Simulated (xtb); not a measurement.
**C3H8B− (SMILES [BH3-]C1CC1): GFN2-xTB**

Wanted: an optimisation with harmonic vibrations of C3H8B−. 

Program for the calculation: xtb 6.7.1.

## Step 1: Starting point

C3H8B− has 12 atoms, charge -1, and is taken as a singlet. SMILES: `[BH3-]C1CC1`. Geometry: relaxed at GFN2-xTB. The run starts from this shape.

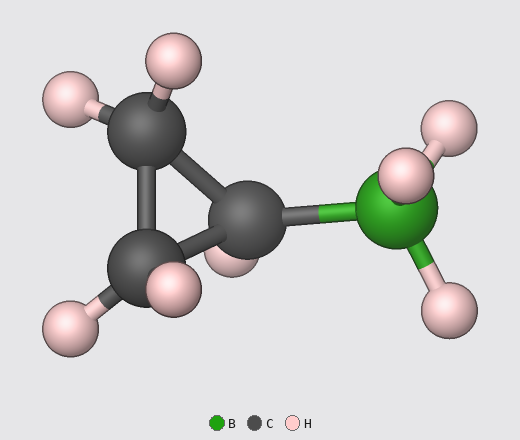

Viewed from a chosen angle; boron green, carbon dark grey, hydrogen pink.

## Step 2: An optimisation with harmonic vibrations at GFN2-xTB

File start.xyz:

```xyz
12

B     -0.89446000     1.10053000    -0.69203000
C     -0.39744000    -0.06479000     0.33994000
C      1.02725000    -0.18963000     0.79528000
C      0.43197000    -1.23610000    -0.09895000
H     -1.92879000     0.73913000    -1.24422000
H     -1.12200000     2.13018000    -0.06419000
H     -0.03949000     1.32298000    -1.53827000
H     -1.11857000    -0.32170000     1.12103000
H      1.76013000     0.48142000     0.36623000
H      1.25750000    -0.46862000     1.82257000
H      0.76544000    -1.26744000    -1.12809000
H      0.25846000    -2.22596000     0.32070000
```

On the command line:

```console
$ xtb start.xyz --gfn 2 --ohess vtight --chrg -1 -P 1 > out.txt
```

What it wrote:

```text
* xtb version 6.7.1
[...]
          :  # basis functions                  24          :
[...]
          :  # electrons                        24          :
[...]
          :  Hamiltonian                  GFN2-xTB          :
[...]
          :  net charge                         -1          :
          :  unpaired electrons                  0          :
[...]
   *** convergence criteria satisfied after 12 iterations ***
[...]
   *** GEOMETRY OPTIMIZATION CONVERGED AFTER 4 ITERATIONS ***
[...]
   *** convergence criteria satisfied after 3 iterations ***
[...]
         ::                     SUMMARY                     ::
         :::::::::::::::::::::::::::::::::::::::::::::::::::::
         :: total energy             -11.892389179837 Eh    ::
         :: gradient norm              0.000043932068 Eh/a0 ::
         :: HOMO-LUMO gap              8.431829892378 eV    ::
         ::.................................................::
         :: SCC energy               -12.057257645390 Eh    ::
         :: -> isotropic ES            0.149800310057 Eh    ::
         :: -> anisotropic ES          0.021269545094 Eh    ::
         :: -> anisotropic XC          0.006640214289 Eh    ::
         :: -> dispersion             -0.008598161652 Eh    ::
         :: repulsion energy           0.164868465554 Eh    ::
         :: add. restraining           0.000000000000 Eh    ::
         :: total charge              -1.000000000000 e     ::
         :::::::::::::::::::::::::::::::::::::::::::::::::::::
[...]
        12        2.0000           -0.1598747              -4.3504 (HOMO)
        13                          0.1499893               4.0814 (LUMO)
[...]
     #   Z          covCN         q      C6AA      α(0)
     1   5 B        3.623     0.194    18.985     7.119
     2   6 C        3.767    -0.093    22.311     6.732
     3   6 C        3.804    -0.057    21.591     6.615
     4   6 C        3.804    -0.057    21.591     6.615
     5   1 H        0.910    -0.277    18.898     6.800
     6   1 H        0.910    -0.277    18.887     6.798
     7   1 H        0.913    -0.274    18.467     6.722
     8   1 H        0.924    -0.051     4.120     3.174
     9   1 H        0.925    -0.014     3.306     2.844
    10   1 H        0.925    -0.041     3.878     3.079
    11   1 H        0.925    -0.014     3.306     2.843
    12   1 H        0.925    -0.041     3.878     3.079
[...]
     #   Z sym  total        # sym  WBO       # sym  WBO       # sym  WBO
 ---------------------------------------------------------------------------
     1   5 B    3.621 --     7 H    0.913     5 H    0.907     6 H    0.907
                             2 C    0.872
     2   6 C    3.815 --     8 H    0.976     4 C    0.975     3 C    0.975
                             1 B    0.872
     3   6 C    3.928 --     9 H    0.982    10 H    0.979     2 C    0.975
                             4 C    0.974
     4   6 C    3.928 --    11 H    0.982    12 H    0.979     2 C    0.975
                             3 C    0.974
     5   1 H    0.923 --     1 B    0.907
     6   1 H    0.924 --     1 B    0.907
     7   1 H    0.925 --     1 B    0.913
     8   1 H    0.997 --     2 C    0.976
     9   1 H    1.000 --     3 C    0.982
[...]
molecular dipole:
                 x           y           z       tot (Debye)
 q only:        1.126      -1.357       0.837
   full:        1.315      -1.655       1.061       6.010
molecular quadrupole (traceless):
[...]
 projected vibrational frequencies (cm⁻¹)
eigval :       -0.00    -0.00    -0.00     0.00     0.00     0.00
eigval :      134.16   270.65   302.45   716.59   794.24   804.24
eigval :      860.72   887.71   972.43  1006.93  1040.82  1054.24
eigval :     1069.28  1140.08  1186.84  1188.89  1255.42  1263.95
eigval :     1269.33  1350.36  1455.32  1492.32  2062.95  2082.60
eigval :     2205.63  2904.73  2941.39  2963.87  3035.59  3046.30
 reduced masses (amu)
   1:  8.02   2:  9.48   3:  8.87   4:  9.08   5:  9.89   6:  8.09   7:  1.81   8:  7.07
[...]
         ::                  THERMODYNAMIC                  ::
         :::::::::::::::::::::::::::::::::::::::::::::::::::::
         :: total free energy         -11.822012715745 Eh   ::
         ::.................................................::
         :: total energy              -11.892389179837 Eh   ::
         :: zero point energy           0.097414475749 Eh   ::
         :: G(RRHO) w/o ZPVE           -0.027038011658 Eh   ::
         :: G(RRHO) contrib.            0.070376464092 Eh   ::
         :::::::::::::::::::::::::::::::::::::::::::::::::::::
[...]
          | TOTAL ENERGY              -11.892389179837 Eh   |
          | TOTAL ENTHALPY            -11.788985676690 Eh   |
          | TOTAL FREE ENERGY         -11.822012715745 Eh   |
          | GRADIENT NORM               0.000043925435 Eh/α |
[...]
```

Standard error:

```text
normal termination of xtb
```

It also wrote vibspectrum:

```text
$vibrational spectrum
#  mode     symmetry     wave number   IR intensity    selection rules
#                         cm**(-1)      (km*mol⁻¹)        IR
     1                      -0.00         0.00000          -
     2                      -0.00         0.00000          -
     3                      -0.00         0.00000          -
     4                       0.00         0.00000          -
     5                       0.00         0.00000          -
     6                       0.00         0.00000          -
     7        a            134.16         0.00474         NO
     8        a            270.65         5.94098         YES
     9        a            302.45         9.04108         YES
    10        a            716.59         2.51563         YES
    11        a            794.24        15.02212         YES
    12        a            804.24         6.46560         YES
    13        a            860.72        15.42267         YES
    14        a            887.71        42.64235         YES
    15        a            972.43         3.08613         YES
    16        a           1006.93         0.68988         YES
    17        a           1040.82         0.16645         YES
    18        a           1054.24        17.84392         YES
    19        a           1069.28        34.66505         YES
    20        a           1140.08         0.00618         NO
    21        a           1186.84       380.29301         YES
    22        a           1188.89         1.06182         YES
    23        a           1255.42         0.37920         YES
    24        a           1263.95       123.30917         YES
    25        a           1269.33       119.97630         YES
    26        a           1350.36         2.15536         YES
    27        a           1455.32        18.08641         YES
    28        a           1492.32         4.63186         YES
    29        a           2062.95       672.00809         YES
    30        a           2082.60       648.89902         YES
    31        a           2205.63       316.25442         YES
    32        a           2904.73       162.23590         YES
    33        a           2941.39        86.18170         YES
    34        a           2963.87       289.09682         YES
    35        a           3035.59        73.58953         YES
    36        a           3046.30       129.71885         YES
$end
```

It also wrote xtbopt.xyz:

```text
12
 energy: -11.892389179837 gnorm: 0.000043932068 xtb: 6.7.1
B           -0.89437750867274        1.10043260657148       -0.69193738191339
C           -0.39776040862709       -0.06466120221218        0.34076617297982
C            1.02742450218172       -0.18969444231568        0.79483617898655
C            0.43133602899867       -1.23620048178638       -0.09858129100630
H           -1.92785071042790        0.73873684295926       -1.24636012287895
H           -1.12360138928648        2.12970454915138       -0.06406275247485
H           -0.03798880310807        1.32387104819754       -1.53689201362283
H           -1.11853796083217       -0.32116506347549        1.12229400991708
H            1.76013638801620        0.48153140650331        0.36524262896425
H            1.25927749707322       -0.46848063087977        1.82180087109101
H            0.76364327109045       -1.26798433117286       -1.12839666431577
H            0.25829909359419       -2.22609030154063        0.32129036427336
```

Wall time 0.34 s (1 thread of Intel Xeon Platinum 8259CL at 2.50GHz (Skylake/Cascade Lake), shared host).

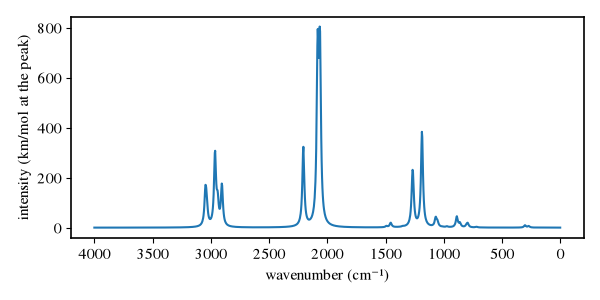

Harmonic infrared spectrum, unscaled, lines broadened by 10 cm⁻¹.

## Step 3: Summary of results

Level: GFN2-xTB.

| quantity | value |
| --- | --- |
| total energy at the end | -11.89239 Eh |
| HOMO energy | -4.35 eV |
| LUMO energy | 4.08 eV |
| HOMO–LUMO gap | 8.43 eV |
| dispersion energy | -22.57 kJ/mol |
| mean polarisability (D4 model) | 62.4 bohr³ |
| lowest harmonic wavenumber | 134 cm⁻¹ |
| highest harmonic wavenumber | 3046 cm⁻¹ |
| zero-point energy | 255.8 kJ/mol |

At the final geometry: Bond lengths: B1–C2 1.634 Å, C2–C3 1.501 Å, C2–C4 1.501 Å, C3–C4 1.500 Å, B1–H5 1.227 Å, B1–H6 1.227 Å, B1–H7 1.224 Å, C2–H8 1.094 Å, C3–H9 1.083 Å, C3–H10 1.089 Å, C4–H11 1.083 Å, C4–H12 1.089 Å. Some angles: B1–C2–C3 122.6°, B1–C2–C4 122.6°, C3–C2–C4 59.9°, C2–C3–C4 60.0°, C2–C4–C3 60.0°, B1–C2–H8 114.7°, C3–C2–H8 113.0°, C4–C2–H8 113.0°, C2–B1–H5 109.3°, C2–B1–H6 109.4°. All 30 modes are real, so the shape is a minimum at this level.
